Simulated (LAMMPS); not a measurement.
# Quenching a melt: 71SiO₂–29B₂O₃ (mol %) glass

100 atoms are held at 4000 K as a melt and then, over the shaded 37 ps, cooled to 300 K at 100 K/ps at fixed volume, with Guillot and Sator's pair potential (2007) with the boron terms of Wang and co-workers (2018) in LAMMPS; the cell has 2.07 g/cm³. Dots are single snapshots, and so few atoms make the temperature jump about.

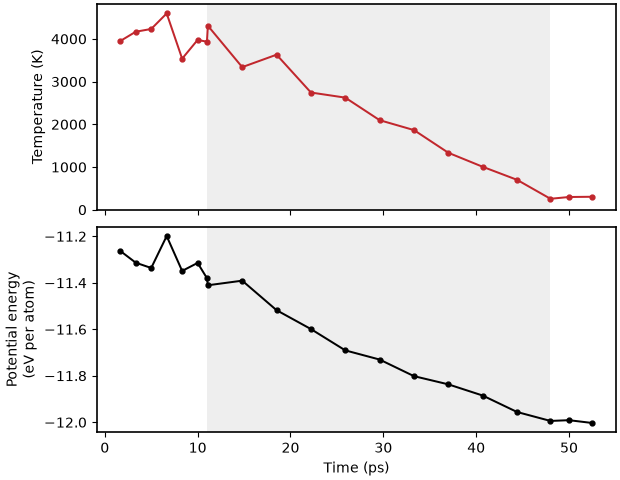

From the melt to the end the potential energy falls by 0.68 eV per atom. Atoms that swing about fixed places lose 3/2 k_B of it for each kelvin, 0.49 eV from the mean 4055 K of the melt to 302 K; the other 0.19 eV goes with the change of structure, and with the wider swings of a melt. 100 K/ps is 1 × 10¹⁴ K/s, far faster than a real melt is cooled.

Unless a measurement is named, the values are calculated.

Measured cost: 20 s on 1 thread of Arm Neoverse V2, shared host (LAMMPS, preparing the cell, Si5B4O16, 100 atoms).
